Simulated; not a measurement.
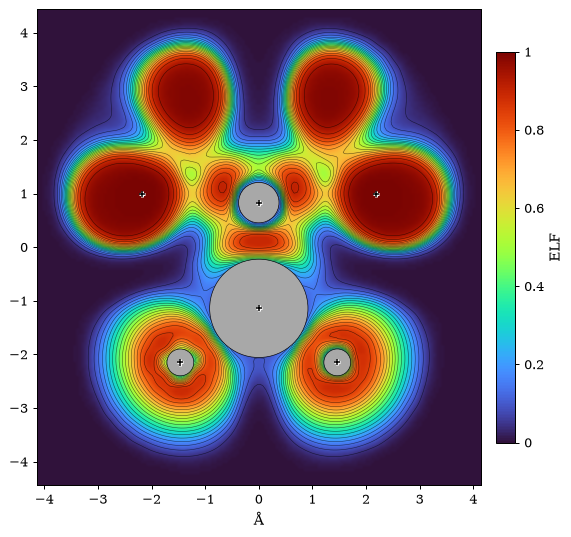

The ELF on a plane through atoms (crosses mark nuclei in the plane; grey discs cover the cores).

The calculation used an electronic-structure code, isolated molecule in a Gaussian basis; Kohn-Sham density functional theory, functional PBE0.

Candidates:
A. CHAlFO (charge −1)
B. C3H7F2Ga
C. CH2CuIMg

Q: Which system is this?

A: Candidate B: C3H7F2Ga on the plane of atoms C2, Ga6 and F4, which holds C, F, Ga and H. Ga–F (1.78 Å): the ELF peaks at about 0.80 in the valence shell of F, 0.5 Å from its nucleus, and is about 0.15 at the midpoint. C–Ga (1.97 Å): the ELF peaks at about 0.90 in the valence shell of C, 0.6 Å from its nucleus, and is about 0.60 at the midpoint.

Time and hardware: 3 timed runs behind this took 13 to 38 s of wall time each, on 1 to 2 threads of Intel Xeon at 2.5 GHz (Skylake/Cascade Lake). Shared hosts; development build.
